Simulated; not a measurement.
U⁸⁵⁺ (Z = 92, 7 electrons) in the configuration [He] 2s2 2p2 4s1. Level of theory: non-relativistic Kohn-Sham, PBE, spin-unpolarised, spherical densities, point nucleus. Computed with the in-house radial solver.

Wanted: the number of electrons inside radius r (solid) and the radial density 4πr²ρ (dashed).

The count levels off at 7 electrons. Half of them lie within 0.0506 bohr, 90 % within 0.246 bohr and 99 % within 0.400 bohr. The radial density has minima at 0.0303 and 0.179 bohr, where the count stands at 2.2 and 6.2; these part the shells that the density resolves.

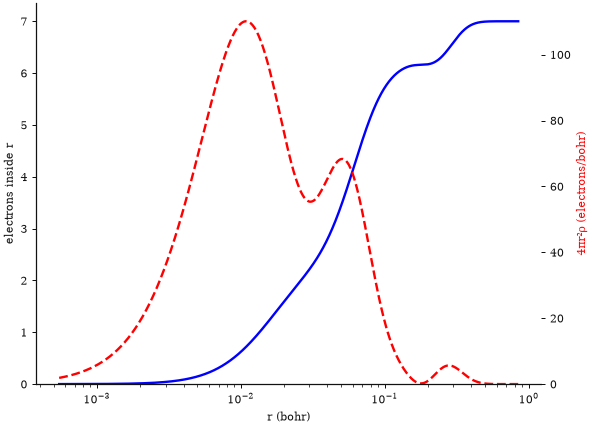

The run behind this took 0.03 s (wall time) on one thread (processor not recorded).
